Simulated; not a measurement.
**AuI3: a trial structure relaxed**

Aim: relax AuI3 from this start, Cu3Au (L1_2) type (Pm-3m, No. 221), and see where it ends.

Method: DFT PBE, scalar-relativistic, plane waves, PAW.

### 1 The starting structure

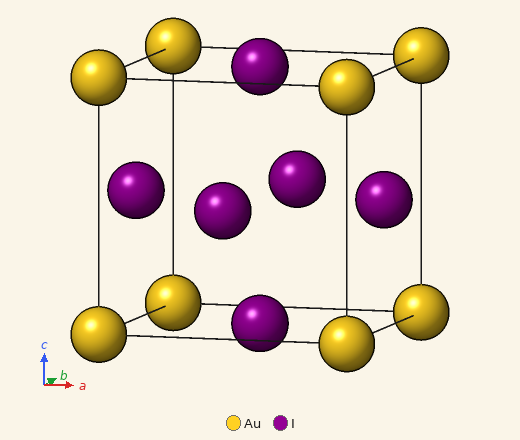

Start, viewed slightly off an axis; gold amber, iodine purple. Atoms on the faces are drawn again on the opposite ones.

Structure file:

```
CELL_PARAMETERS angstrom
5.22460 0.00000 0.00000
0.00000 5.22460 0.00000
0.00000 0.00000 5.22460
ATOMIC_POSITIONS crystal
Au 0.00000 0.00000 0.00000
I 0.00000 0.50000 0.50000
I 0.50000 0.00000 0.50000
I 0.50000 0.50000 0.00000
```

### 2 Quick check of gap, pressure and forces

input.yaml

```yaml
crystal:
  lattice:
    - [5.2246035489, 0.0, 0.0]
    - [0.0, 5.2246035489, 0.0]
    - [0.0, 0.0, 5.2246035489]
  atoms:
    - { symbol: Au, position: [0.0, 0.0, 0.0] }
    - { symbol: I, position: [0.0, 0.5, 0.5] }
    - { symbol: I, position: [0.5, 0.0, 0.5] }
    - { symbol: I, position: [0.5, 0.5, 0.0] }
basis:
  ecutwfc: 420
kpoints:
  mp_grid: { grid: [4, 4, 4] }
hamiltonian:
  xc: pbe
scf:
  occupations: { method: gaussian, width: 0.1 }
  lower_state_search: "off"
output:
  forces: true
  stress: true
  eigenvalues: true
```

On the command line:

```bash
$ dft run input.yaml --threads 1 --pin off --max-ram 2560MiB --backend cpu --events-out ev --progress --plain --runs-dir out
```

The log of the run (excerpt; [...] marks lines left out):

```text
[...]
SCF converged after 6 iterations
Free energy (F): -35685.031629 eV
[...]
E sigma→0 (E₀):  -35685.018976 eV
Entropy (-TS):   -0.025306 eV (-6.327 meV/atom)
Fermi energy:    6.940054 eV
[...]
--- Forces (eV/Å), atoms counted from 1 ---
  atom   1  Au     0.00000000    -0.00000000    -0.00000000
  atom   2  I      0.00000000     0.00000000     0.00000000
  atom   3  I      0.00000000    -0.00000000     0.00000000
  atom   4  I      0.00000000     0.00000000    -0.00000000
[...]
--- Stress (GPa, compression-positive) ---
       -2.040228      -0.000000       0.000000
        0.000000      -2.040228       0.000000
        0.000000       0.000000      -2.040228
  P = ⅓ Tr σ = -2.0402 GPa (-20.402 kbar)
--- Band table (eV; the first three rows and the last of 10) ---
[...]
```

Wall time 1.1 s (1 thread of AMD EPYC 9B45 (Zen 5), shared host); peak memory 0.43 GiB.

Read-out: pressure -2.0 GPa, largest force 0.00 eV/Å, gap on this mesh none (metal). The gap decides the next run's mesh: 10×10×10 points.

### 3 Full relaxation

input.yaml, as its differences from that of step 2:

```diff
@@ -13,3 +13,3 @@
 kpoints:
-  mp_grid: { grid: [4, 4, 4] }
+  mp_grid: { grid: [10, 10, 10] }
 hamiltonian:
@@ -18,3 +18,2 @@
   occupations: { method: gaussian, width: 0.1 }
-  lower_state_search: "off"
 output:
@@ -23 +22,6 @@
   eigenvalues: true
+relax:
+  adjacent_minimum: "off"
+  f_tol: 0.01
+  max_steps: 80
+  cell: { stress_tol: 0.05 }
```

On the command line:

```bash
$ dft run input.yaml --threads 1 --pin off --max-ram 2560MiB --backend cpu --events-out ev --progress --plain --runs-dir out
```

The log of the run:

```text
Warning: RAYON_NUM_THREADS=1 ignored (pool sized by the plan → 1); use --threads N
Engine: dft, x86_64-unknown-linux-gnu
Pseudopotentials: kind: paw
Pseudopotential: Au, paw, valence charge 19, recommended cutoff 420 eV (normal), Au.paw
Pseudopotential: I, paw, valence charge 17, recommended cutoff 420 eV (normal), I.paw
Functional definition: PBE
  parameter kappa = 0.804
  parameter beta = 0.06672455060314922
  exchange = pbe_x(kappa = kappa, mu = beta*pi^2/3)
  correlation = pbe_c(beta = beta)
Crystal: 4 atoms, lattice volume = 142.613 Å³
Basis set: ecut = 420 eV, 2801 PW (Γ), exchange–correlation on 72×72×72 points (8 copies of the dense FFT grid, shifted against one another)
Bands: 42, of which v1, the nominal top of the filled ones, is band 35 counted from 1 (34 counted from 0)
Symmetry: 48 space group operations
Space group: Pm-3m (ITA 221), of the structure as read, at distance tolerance 5.2e-5 Å
k-points: 56 of 1000
Non-local potential: Au, projectors of the file, l = 0: 3, l = 1: 2, l = 2: 2, l = 3: 1
Non-local potential: I, projectors of the file, l = 0: 2, l = 1: 2, l = 2: 2, l = 3: 2
PAW form: soft (Blöchl's): semilocal exchange-correlation on the pseudo side does not see the compensation charge
PAW one-centre angular grid: Au, 590 points (default); XC on 64 Gauss nodes
PAW one-centre angular grid: I, 590 points (default); XC on 64 Gauss nodes
Initial density: superposition of atomic densities (neutral atoms: chi_scale 0, normalization atom), corrected by the library's trained network
Initial wavefunctions: pseudopotential atomic-orbital guess
Functional: x = pbe(κ = 0.804, μ = 0.2195149727645171), c = pbe(β = 0.06672455060314922)
SCF iter   1: F=—  HF=-35684.997082 eV  |F-HF|=—  |Δ(HF+E_count)|=         —  Δρ=1.63e-3  dr2=5.59e-3  ethr=1.77e-3  ⟨swp⟩=8.4  Hψ=9746  notcnv=0  defer=43
preconditioner: auto → LDOS  [metal: Δε(μ)=0.007 eV  Ē_g=8.528 eV  σ=0.100 eV  W_gap=0.04  n_scr=32 (ndim 8)  ℏωp=17.6 eV  f_vac=0.012  D(μ)=9.45/eV (n_scr^D=92)  β→1.0]
SCF iter   2: F=—  HF=-35684.996662 eV  |F-HF|=—  |Δ(HF+E_count)|=   4.20e-4  Δρ=9.35e-4  dr2=1.12e-3  ethr=7.98e-6  ⟨swp⟩=2.5  Hψ=4003  notcnv=0  defer=47
SCF iter   3: F=—  HF=-35684.996529 eV  |F-HF|=—  |Δ(HF+E_count)|=   1.33e-4  Δρ=1.91e-4  dr2=1.08e-4  ethr=1.61e-6  ⟨swp⟩=2.0  Hψ=4184  notcnv=0  defer=47
SCF iter   4: F=—  HF=-35684.996529 eV  |F-HF|=—  |Δ(HF+E_count)|=   4.86e-7  Δρ=8.14e-5  dr2=1.17e-5  ethr=1.54e-7  ⟨swp⟩=2.0  Hψ=3007  notcnv=0  defer=47
SCF iter   5: F=—  HF=-35684.996486 eV  |F-HF|=—  |Δ(HF+E_count)|=   4.27e-5  Δρ=1.27e-5  dr2=3.02e-7  ethr=1.68e-8  ⟨swp⟩=2.0  Hψ=4180  notcnv=0  defer=47
SCF iter   6: F=-35684.996486 eV  HF=-35684.996486 eV  |F-HF|=2.80e-8  |Δ(HF+E_count)|=   1.02e-7  Δρ=4.68e-6  dr2=3.22e-8  ethr=1.43e-10  ⟨swp⟩=12.5  Hψ=11258  notcnv=0
SCF 1 converged in 6 iterations: F = -35684.996486 eV  dr2 = 3.22e-8
relax step   1: F+E_penalty+E_count = -35684.99648642 eV  Δ(F+E_penalty+E_count) = +0.000e0 eV  max|allowed force component| = 1.813e-28 eV/Å  Δτ_max = 0.0000 Å  P = -1.863 GPa  Ω = 142.613 Å³  (6 SCF iters, dr2 threshold 1.00e-7 eV, accepted)
Crystal: 4 atoms, lattice volume = 135.274 Å³
Basis set: ecut = 420 eV, 2601 PW (Γ), exchange–correlation on 72×72×72 points (8 copies of the dense FFT grid, shifted against one another)
Initial density: handed on by an earlier stage of this run
Initial wavefunctions: those handed on with the density
iter 1 solved again at ethr=6.18e-6 eV; its pass at ethr=3.10e-3 eV (dr2=4.32e-3 eV) is discarded
SCF iter   1: F=—  HF=-35685.064755 eV  |F-HF|=—  |Δ(HF+E_count)|=         —  Δρ=9.81e-4  dr2=4.05e-3  ethr=6.18e-6  ⟨swp⟩=2.0  Hψ=12504  notcnv=0
preconditioner: auto → Kerker (q_TF=auto, 2.445 Å⁻¹)  [metal: Δε(μ)=0.006 eV  Ē_g=8.677 eV  σ=0.100 eV  W_gap=0.03  n_scr=26 (ndim 8)  ℏωp=18.1 eV  f_vac=0.009  D(μ)=8.97/eV (n_scr^D=92)]
SCF iter   2: F=—  HF=-35685.064261 eV  |F-HF|=—  |Δ(HF+E_count)|=   4.94e-4  Δρ=6.05e-4  dr2=1.83e-3  ethr=5.79e-6  ⟨swp⟩=1.0  Hψ=2352  notcnv=0
SCF iter   3: F=—  HF=-35685.063910 eV  |F-HF|=—  |Δ(HF+E_count)|=   3.52e-4  Δρ=1.43e-4  dr2=3.24e-5  ethr=2.62e-6  ⟨swp⟩=1.4  Hψ=2399  notcnv=0
SCF iter   4: F=—  HF=-35685.063916 eV  |F-HF|=—  |Δ(HF+E_count)|=   6.04e-6  Δρ=6.12e-5  dr2=8.67e-6  ethr=4.62e-8  ⟨swp⟩=2.0  Hψ=4316  notcnv=0
SCF iter   5: F=—  HF=-35685.063918 eV  |F-HF|=—  |Δ(HF+E_count)|=   2.28e-6  Δρ=1.94e-5  dr2=1.76e-6  ethr=1.24e-8  ⟨swp⟩=2.7  Hψ=4174  notcnv=0
SCF iter   6: F=-35685.063918 eV  HF=-35685.063918 eV  |F-HF|=8.08e-8  |Δ(HF+E_count)|=   3.38e-7  Δρ=8.41e-6  dr2=1.64e-7  ethr=5.71e-10  ⟨swp⟩=7.1  Hψ=9916  notcnv=0
SCF 2 converged in 6 iterations: F = -35685.063918 eV  dr2 = 1.64e-7
relax step   2: F+E_penalty+E_count = -35685.06391824 eV  Δ(F+E_penalty+E_count) = -6.743e-2 eV  max|allowed force component| = 6.903e-30 eV/Å  Δτ_max = 0.0000 Å  P = -0.983 GPa  Ω = 135.274 Å³  energy of the carried Pulay correction = +1.020e-3 eV  (6 SCF iters, dr2 threshold 4.00e-7 eV, accepted)
Crystal: 4 atoms, lattice volume = 127.925 Å³
Basis set: ecut = 420 eV, 2517 PW (Γ), exchange–correlation on 72×72×72 points (8 copies of the dense FFT grid, shifted against one another)
iter 1 solved again at ethr=7.38e-6 eV; its pass at ethr=3.10e-3 eV (dr2=5.17e-3 eV) is discarded
SCF iter   1: F=—  HF=-35685.083944 eV  |F-HF|=—  |Δ(HF+E_count)|=         —  Δρ=1.18e-3  dr2=4.90e-3  ethr=7.38e-6  ⟨swp⟩=2.0  Hψ=12435  notcnv=0
preconditioner: auto → Kerker (q_TF=auto, 2.467 Å⁻¹)  [metal: Δε(μ)=0.004 eV  Ē_g=8.850 eV  σ=0.100 eV  W_gap=0.02  n_scr=26 (ndim 8)  ℏωp=18.6 eV  f_vac=0.003  D(μ)=8.47/eV (n_scr^D=80)]
SCF iter   2: F=—  HF=-35685.083328 eV  |F-HF|=—  |Δ(HF+E_count)|=   6.16e-4  Δρ=7.42e-4  dr2=2.34e-3  ethr=7.01e-6  ⟨swp⟩=1.0  Hψ=2352  notcnv=0
SCF iter   3: F=—  HF=-35685.082856 eV  |F-HF|=—  |Δ(HF+E_count)|=   4.72e-4  Δρ=1.70e-4  dr2=3.61e-5  ethr=3.35e-6  ⟨swp⟩=1.5  Hψ=2434  notcnv=0
SCF iter   4: F=—  HF=-35685.082885 eV  |F-HF|=—  |Δ(HF+E_count)|=   2.92e-5  Δρ=6.75e-5  dr2=9.53e-6  ethr=5.16e-8  ⟨swp⟩=2.0  Hψ=4313  notcnv=0
SCF iter   5: F=—  HF=-35685.082888 eV  |F-HF|=—  |Δ(HF+E_count)|=   3.01e-6  Δρ=2.00e-5  dr2=1.65e-6  ethr=1.36e-8  ⟨swp⟩=2.0  Hψ=3231  notcnv=0
SCF iter   6: F=-35685.082889 eV  HF=-35685.082889 eV  |F-HF|=4.24e-8  |Δ(HF+E_count)|=   2.61e-7  Δρ=8.35e-6  dr2=1.42e-7  ethr=5.71e-10  ⟨swp⟩=7.2  Hψ=9790  notcnv=0
SCF 3 converged in 6 iterations: F = -35685.082889 eV  dr2 = 1.42e-7
relax step   3: F+E_penalty+E_count = -35685.08288868 eV  Δ(F+E_penalty+E_count) = -1.897e-2 eV  max|allowed force component| = 9.571e-30 eV/Å  Δτ_max = 0.0000 Å  P = +0.278 GPa  Ω = 127.925 Å³  energy of the carried Pulay correction = +2.096e-3 eV  (6 SCF iters, dr2 threshold 4.00e-7 eV, accepted)
Crystal: 4 atoms, lattice volume = 129.473 Å³
iter 1 solved again at ethr=3.52e-7 eV; its pass at ethr=3.10e-3 eV (dr2=2.46e-4 eV) is discarded
SCF iter   1: F=—  HF=-35685.083893 eV  |F-HF|=—  |Δ(HF+E_count)|=         —  Δρ=2.72e-4  dr2=2.47e-4  ethr=3.52e-7  ⟨swp⟩=3.0  Hψ=13113  notcnv=0
preconditioner: auto → Kerker (q_TF=auto, 2.463 Å⁻¹)  [metal: Δε(μ)=0.020 eV  Ē_g=8.816 eV  σ=0.100 eV  W_gap=0.11  n_scr=26 (ndim 8)  ℏωp=18.5 eV  f_vac=0.006  D(μ)=8.65/eV (n_scr^D=80)]
SCF iter   2: F=—  HF=-35685.083868 eV  |F-HF|=—  |Δ(HF+E_count)|=   2.54e-5  Δρ=1.69e-4  dr2=1.16e-4  ethr=3.52e-7  ⟨swp⟩=1.0  Hψ=2352  notcnv=0
SCF iter   3: F=—  HF=-35685.083848 eV  |F-HF|=—  |Δ(HF+E_count)|=   1.95e-5  Δρ=3.74e-5  dr2=1.75e-6  ethr=1.66e-7  ⟨swp⟩=1.6  Hψ=2486  notcnv=0
SCF iter   4: F=—  HF=-35685.083850 eV  |F-HF|=—  |Δ(HF+E_count)|=   1.38e-6  Δρ=1.44e-5  dr2=4.08e-7  ethr=2.50e-9  ⟨swp⟩=2.0  Hψ=4308  notcnv=0
iter 5 did not close the SCF: its close was put off for the readings that it lacked (scf_convergence_deferred on its scf_iter line)
SCF iter   5: F=-35685.083850 eV  HF=-35685.083850 eV  |F-HF|=2.08e-8  |Δ(HF+E_count)|=   1.29e-7  Δρ=4.49e-6  dr2=7.53e-8  ethr=5.82e-10  ⟨swp⟩=2.0  Hψ=3244  notcnv=0
SCF iter   6: F=-35685.083850 eV  HF=-35685.083850 eV  |F-HF|=2.50e-9  |Δ(HF+E_count)|=   6.80e-9  Δρ=1.82e-6  dr2=6.75e-9  ethr=1.08e-10  ⟨swp⟩=3.3  Hψ=9388  notcnv=0
SCF 4 converged in 6 iterations: F = -35685.083850 eV  dr2 = 6.75e-9
relax step   4: F+E_penalty+E_count = -35685.08384997 eV  Δ(F+E_penalty+E_count) = -9.613e-4 eV  max|allowed force component| = 1.161e-29 eV/Å  Δτ_max = 0.0000 Å  P = -0.027 GPa  Ω = 129.473 Å³  energy of the carried Pulay correction = +1.865e-3 eV  (6 SCF iters, dr2 threshold 1.93e-7 eV, accepted)
Initial wavefunctions: pseudopotential atomic-orbital guess (no wavefunctions were taken with the density)
iter 1 solved again at ethr=8.99e-8 eV; its pass at ethr=3.10e-3 eV (dr2=6.29e-5 eV) is discarded
SCF iter   1: F=—  HF=-35685.081831 eV  |F-HF|=—  |Δ(HF+E_count)|=         —  Δρ=1.21e-4  dr2=3.04e-6  ethr=8.99e-8  ⟨swp⟩=3.7  Hψ=16035  notcnv=0
preconditioner: auto → Kerker (q_TF=auto, 2.463 Å⁻¹)  [metal: Δε(μ)=0.020 eV  Ē_g=8.815 eV  σ=0.100 eV  W_gap=0.11  n_scr=26 (ndim 8)  ℏωp=18.5 eV  f_vac=0.005  D(μ)=8.64/eV (n_scr^D=80)]
SCF iter   2: F=—  HF=-35685.081838 eV  |F-HF|=—  |Δ(HF+E_count)|=   6.53e-6  Δρ=6.13e-5  dr2=7.34e-7  ethr=4.35e-9  ⟨swp⟩=2.0  Hψ=4243  notcnv=0
SCF iter   3: F=—  HF=-35685.081839 eV  |F-HF|=—  |Δ(HF+E_count)|=   1.15e-6  Δρ=9.39e-6  dr2=2.89e-8  ethr=1.05e-9  ⟨swp⟩=2.0  Hψ=4307  notcnv=0
SCF iter   4: F=—  HF=-35685.081839 eV  |F-HF|=—  |Δ(HF+E_count)|=   3.29e-8  Δρ=7.34e-7  dr2=7.58e-10  ethr=4.12e-11  ⟨swp⟩=2.0  Hψ=4323  notcnv=0
SCF iter   5: F=—  HF=-35685.081839 eV  |F-HF|=—  |Δ(HF+E_count)|=  2.18e-10  Δρ=2.69e-7  dr2=1.98e-10  ethr=1.08e-12  ⟨swp⟩=2.0  Hψ=3249  notcnv=0
SCF iter   6: F=—  HF=-35685.081839 eV  |F-HF|=—  |Δ(HF+E_count)|=  7.28e-11  Δρ=1.29e-7  dr2=5.35e-11  ethr=1.00e-12  ⟨swp⟩=1.5  Hψ=2380  notcnv=0
SCF iter   7: F=-35685.081839 eV  HF=-35685.081839 eV  |F-HF|=1.46e-11  |Δ(HF+E_count)|=  7.28e-12  Δρ=4.37e-8  dr2=2.00e-12  ethr=1.00e-12  ⟨swp⟩=6.2  Hψ=8960  notcnv=0
SCF 5 converged in 7 iterations: F = -35685.081839 eV  dr2 = 2.00e-12
relax step   5: F+E_penalty+E_count = -35685.08183872 eV  Δ(F+E_penalty+E_count) = +2.011e-3 eV  max|allowed force component| = 2.256e-29 eV/Å  Δτ_max = 0.0000 Å  P = -0.026 GPa  Ω = 129.473 Å³  stress off target by 2.63e-2 GPa  SCF on the basis re-selected at this cell (its energy is not comparable with the rows above)  (7 SCF iters)
basis re-selected at this cell: Δ(F+E_penalty+E_count) = +2.011e-3 eV, ΔP = +0.000 GPa vs the last step (what re-selecting the basis moved, of the pressure what is left beyond the Pulay correction that the steps carried, after the strain that the cell walked since its last selection, with what the two solves' SCF thresholds leave and, on support functions, any second-order correction that the steps lacked; it is no measure of the basis error at this ecutwfc). This SCF's stress stands 2.63e-2 GPa from its target on what of the cell is left free (relax.cell.stress_tol is 5.00e-2 GPa) and its largest allowed force component is 2.26e-29 eV/Å (relax.f_tol is 1.00e-2 eV/Å): within both
SCF converged after 7 iterations
Free energy (F): -35685.081839 eV
Harris-Foulkes:  -35685.081839 eV  (|F-HF|=1.46e-11)
Internal energy: -35685.038629 eV  (E = F + TS)
E sigma→0 (E₀):  -35685.060234 eV
Entropy (-TS):   -0.043210 eV (-10.802 meV/atom)
Fermi energy:    8.486209 eV
--- Per-component energies (eV) ---
  E_band       = -1426.144712
  E_kinetic    = 1170.601832
  E_local      = -7648.487620  (includes V_loc(G=0)·N_el)
  E_nonlocal   = -199.962591
  E_hartree    = 3755.250084
  E_xc         = -608.567616
  E_vxc        = -655.789200  (∫ρ·V_xc dr)
  E_paw        = -24150.985056  (= ΣΔE_a)
  E_vpaw       = -1603.008688  (= ΣTr[D̂ρ^β])
  E_aug_tail   = 0.001416  (compensation charges beyond the density's cutoff)
  E_ewald      = -8002.889077
  E_smearing   = -0.043210  (= −TS)
  E_closure    = -0.000000  (closes the sum)
  Σ components = -35685.081839   (vs F -35685.081839, Δ=0.00e0)
--- Forces (eV/Å), atoms counted from 1 ---
  atom   1  Au     0.00000000    -0.00000000    -0.00000000
  atom   2  I      0.00000000    -0.00000000    -0.00000000
  atom   3  I      0.00000000    -0.00000000    -0.00000000
  atom   4  I     -0.00000000    -0.00000000     0.00000000
  max |Σ_I F_I| component: 1.92e-29 eV/Å
--- Stress (GPa, compression-positive) ---
       -0.026291      -0.000000      -0.000000
       -0.000000      -0.026291       0.000000
       -0.000000       0.000000      -0.026291
  P = ⅓ Tr σ = -0.0263 GPa (-0.263 kbar)
--- Band table (eV; the first three rows and the last of 56) ---
  k-point 0: bands = ["-95.1687", "-46.6722", "-46.6722", "-46.6722", "-36.4888", "-36.4885", "-36.4885", "-36.4885", "-36.4842", "-36.4842", "-36.4790", "-36.4790", "-36.4782", "-36.4782", "-36.4782", "-36.4764", "-36.4764", "-36.4764", "-36.4740", "-5.0271", "-3.1348", "-3.1348", "4.4659", "4.4659", "4.4659", "6.1308", "6.1308", "6.1313", "6.1313", "6.1313", "7.2155", "7.2155", "7.2155", "7.3927", "8.5834", "8.5834", "8.5834", "13.6345", "14.6311", "14.6311", "14.9269", "14.9269"]
  k-point 1: bands = ["-95.1687", "-46.6722", "-46.6722", "-46.6722", "-36.4887", "-36.4885", "-36.4882", "-36.4882", "-36.4843", "-36.4842", "-36.4790", "-36.4789", "-36.4785", "-36.4785", "-36.4782", "-36.4764", "-36.4764", "-36.4764", "-36.4741", "-4.9937", "-3.1887", "-3.1310", "4.4907", "4.4922", "4.4922", "6.0366", "6.1087", "6.1087", "6.1323", "6.1407", "7.2334", "7.2334", "7.2810", "7.3995", "8.5165", "8.5165", "8.5606", "13.8166", "14.4992", "14.7966", "14.9466", "15.0085"]
  k-point 2: bands = ["-95.1687", "-46.6722", "-46.6722", "-46.6722", "-36.4884", "-36.4884", "-36.4875", "-36.4875", "-36.4846", "-36.4842", "-36.4792", "-36.4792", "-36.4790", "-36.4786", "-36.4782", "-36.4764", "-36.4764", "-36.4764", "-36.4744", "-4.8963", "-3.3388", "-3.1211", "4.5631", "4.5631", "4.5699", "5.8308", "6.0713", "6.0713", "6.1350", "6.1656", "7.2178", "7.2178", "7.2770", "7.4127", "8.3969", "8.3969", "8.6874", "13.9335", "14.3339", "14.9662", "14.9662", "15.0018"]
  k-point 55: bands = ["-95.1687", "-46.6722", "-46.6722", "-46.6722", "-36.4871", "-36.4871", "-36.4871", "-36.4843", "-36.4843", "-36.4843", "-36.4827", "-36.4827", "-36.4827", "-36.4781", "-36.4757", "-36.4757", "-36.4755", "-36.4755", "-36.4755", "-3.7597", "-3.7597", "-3.7597", "3.3290", "4.3244", "4.3244", "4.3244", "6.2393", "6.2393", "6.2393", "6.2452", "6.2452", "7.0715", "8.7723", "8.7723", "8.8440", "8.8440", "8.8440", "15.8472", "15.8472", "15.8472", "16.3256", "16.3256"]
--- Relaxed structure (4 steps of the walk, 4 accepted, 1 SCFs on fresh bases) ---
  F+E_penalty+E_count = -35685.08183872 eV   max|allowed force component| = 2.256e-29 eV/Å   (the final SCF, on the basis selected at the relaxed cell)
  cell:  # Å, volume = 129.4733 Å³
    - [5.058946773669268, -2.8196818092044368e-33, -1.1555579666323412e-33]
    - [-2.5628911499528056e-33, 5.058946773669268, 6.419766481290786e-35]
    - [-1.2839532962581565e-34, 6.419766481290786e-35, 5.058946773669268]
  atoms:
    - { symbol: Au, position: [-1.8738539282888165e-34, -4.76143211293551e-35, 1.5359458428803557e-35] }
    - { symbol: I, position: [-8.90848588867831e-35, 0.5, 0.5] }
    - { symbol: I, position: [0.5, -7.218945461496421e-35, 0.5] }
    - { symbol: I, position: [0.5, 0.5, -2.1503241800378378e-35] }
```

Wall time 27 s (1 thread of AMD EPYC 9B45 (Zen 5), shared host); peak memory 0.59 GiB.

The steps of the relaxation:

| step | energy from step 1 (eV/cell) | largest force component (eV/Å) | pressure (GPa) | volume (Å³) |
| --- | --- | --- | --- | --- |
| 1 | 0.0000 | 0.0000 | -1.86 | 142.61 |
| 2 | -0.0674 | 0.0000 | -0.98 | 135.27 |
| 3 | -0.0864 | 0.0000 | 0.28 | 127.93 |
| 4 | -0.0874 | 0.0000 | -0.03 | 129.47 |
| 5 | -0.0854 | 0.0000 | -0.03 | 129.47 |

Step 1 is the start. Step 5 repeats the geometry before it on a plane-wave basis chosen anew for that cell, so its energy need not be comparable with the rows above.

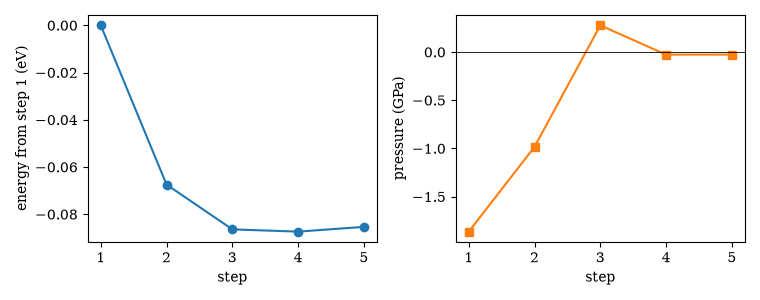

Energy and pressure along the relaxation.

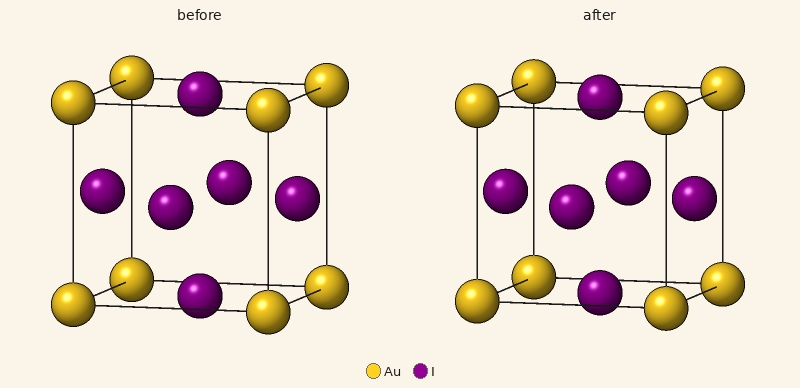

Before and after, at one scale.

|  | before | after | change |
| --- | --- | --- | --- |
| a (Å) | 5.225 | 5.059 | -3.2 % |
| b (Å) | 5.225 | 5.059 | -3.2 % |
| c (Å) | 5.225 | 5.059 | -3.2 % |
| volume (Å³/atom) | 35.65 | 32.37 | -9.2 % |
| shortest distance (Å) | 3.694 | 3.577 | -3.2 % |
| space group (0.01 Å) | Pm-3m | Pm-3m | same |

The run keeps the 48 symmetry operations of the start, so it could not have lowered the symmetry.

(Part 1 of 3 ends here.)
